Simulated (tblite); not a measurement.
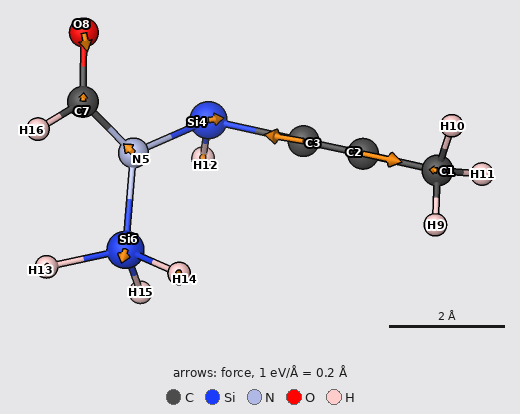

Starting geometry of C4H8NOSi2 (multiplicity 2) with the computed forces as orange arrows. Style: ball-and-stick. Shown face on.

All numbers below come from tblite 0.8.0, GFN2-xTB geometry optimisation, gas phase. 

Is this structure relaxed? If not, where do the atoms go?

Answer. It isn't relaxed: the largest force vector, on C2, is 3.98 eV/Å. The final displacements have little in common with the starting forces (cosine between the two patterns 0.06). Over 162 geometry steps the energy falls by 8.43 kcal/mol. The largest move after the best rigid fit is that of H12, 1.48 Å. Largest moves by element: H 1.48 Å, O 0.83 Å, Si 0.71 Å, C 0.61 Å, N 0.11 Å. Among the contacts that change: Si4–O8 3.010 → 2.516 Å, C3–Si4 1.883 → 1.830 Å, Si4–N5 1.747 → 1.798 Å, N5–C7 1.368 → 1.330 Å. Bond angles that change, for instance: Si4–N5–C7 119.6° → 105.4°, Si4–N5–Si6 118.0° → 129.1°, C2–C3–Si4 179.3° → 170.1°. Among other motions, groups turn about Si4–N5 by about 55°. The run took 1.1 s on 1 thread of Arm Neoverse V2, with other jobs on the host.
